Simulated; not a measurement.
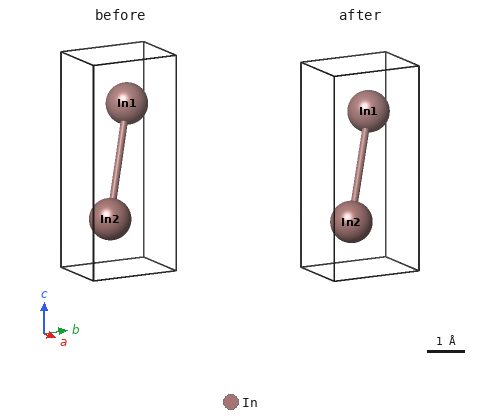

The structure of solid In (built on the hcp type) before (left) and after (right) a relaxation, at one scale.

A ball-and-stick model of the cell of the calculation, seen slightly off an axis.

Computed with an electronic-structure code, DFT r2SCAN, scalar-relativistic, plane waves, PAW. (plane-wave cutoff 600 eV; k-point mesh 14 × 14 × 8; occupations gaussian; smearing width 0.05 eV; no spin polarisation; cell relaxed at fixed volume; force threshold 0.02 eV/Å; at most 40 steps)

Q: Summarise the run.

A: No atom moves by more than 0.005 Å relative to the cell. The drawn cell changes at constant volume: a = b 3.291 → 3.374 Å (+2.5 %), c 6.021 → 5.727 Å (−4.9 %). Some distances before and after: In1–In2 3.560 → 3.464 Å, In1–In1 3.291 → 3.374 Å. The space group stays P6_3/mmc (No. 194). Over 3 accepted moves (5 points after the start) the energy falls by 7.7 meV per atom. All forces vanish by symmetry, so only the cell relaxes. The pressure goes from −1.97 to −2.16 GPa. The line search rejected the trial step at point 3 of the run. At 1 point the geometry stayed and the basis and grid were re-selected for the new cell (energy shift of less than 0.05 meV per atom at most each time). The run took of the order of 4 core-minutes on a shared host.
